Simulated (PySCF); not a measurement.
# wB97X/aug-cc-pVTZ run of NO+ (nitrosonium)

What is the vertical singlet–triplet gap of NO+ (nitrosonium) at wB97X/aug-cc-pVTZ? The job is set up through a Python script.

The calculation is run with PySCF 2.14.0.

2 further runs of the same task are left out: 2 set aside as unsound or not needed. Runs told in other sessions of the task aren't counted.

## 1. The structure to begin with

The species is NO+ (2 atoms), meant as a singlet with charge +1. As SMILES, `N#[O+]`. Geometry: the measured bond length.

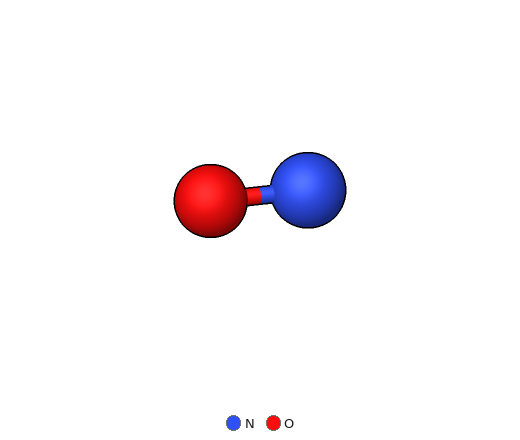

The structure, seen from a chosen angle (nitrogen blue, oxygen red).

## 2. A single-point energy at wB97X/aug-cc-pVTZ

run.py reads:

```python
from pyscf import gto, dft

mol = gto.Mole()
mol.atom = '''
N      0.000000     0.000000     0.000000
O      0.000000     0.000000     2.009195
'''
mol.max_memory = 1860
mol.unit = 'bohr'
mol.charge = 1
mol.verbose = 3
mol.spin = 0
mol.basis = 'aug-cc-pvtz'
mol.build()

mf = dft.RKS(mol)
mf.xc = 'wb97x'
mf.conv_tol = 1e-10
mf.grids.level = 5
mf.kernel()
if not mf.converged:
    mf = mf.newton().run(mf.mo_coeff, mf.mo_occ)

e_final = mf.e_tot
print(f'total energy: {e_final:.8f} hartree')
```

Run with:

```console
OMP_NUM_THREADS=1 python run.py
```

The log of the run:

```text
converged SCF energy = -129.562257727099
total energy: -129.56225773 hartree
```

It took 6.9 s on 1 thread of Arm Neoverse V2, shared host; peak memory 0.42 GiB.

## 3. The triplet at the same level

job.py reads:

```python
from pyscf import gto, dft

system = gto.Mole()
system.atom = 'N 0.000000 0.000000 0.000000; O 0.000000 0.000000 1.063220'
system.verbose = 3
system.basis = 'aug-cc-pvtz'
system.spin = 2
system.charge = 1
system.max_memory = 1860
system.build()

calc0 = dft.UKS(system, xc='wb97x')
calc0.grids.level = 5
calc0.conv_tol = 1e-10
calc0.kernel()
if not calc0.converged:
    calc0 = calc0.newton().run(calc0.mo_coeff, calc0.mo_occ)

e_final = calc0.e_tot
print('E(%s) = %.9f' % ('WB97X', e_final))
```

Run with:

```console
OMP_NUM_THREADS=1 python job.py
```

The log of the run:

```text
WARN: HOMO -0.0741292973246521 >= LUMO -0.49000459857001

WARN: HOMO -0.820979065977966 >= LUMO -0.82043778694127

converged SCF energy = -129.27795514311  <S^2> = 2.0138296  2S+1 = 3.0092056
E(WB97X) = -129.277955143
```

It took 14 s on 1 thread of Arm Neoverse V2, shared host; peak memory 0.43 GiB.

## 4. Outcome

Level: wB97X/aug-cc-pVTZ.

| quantity | value |
| --- | --- |
| singlet: total energy | -129.56226 Eh |
| singlet: HOMO energy | -27.93 eV |
| singlet: LUMO energy | -10.33 eV |
| singlet: HOMO–LUMO gap | 17.60 eV |
| triplet: total energy | -129.27796 Eh |
| triplet: HOMO energy (highest over α and β) | -19.89 eV |
| triplet: LUMO energy (lowest over α and β) | -17.72 eV |
| triplet: ⟨S²⟩ | 2.014 |
| vertical energy of the triplet above the singlet | 7.736 eV |

In words: At this shape the triplet lies 7.74 eV (746 kJ/mol) above the singlet.
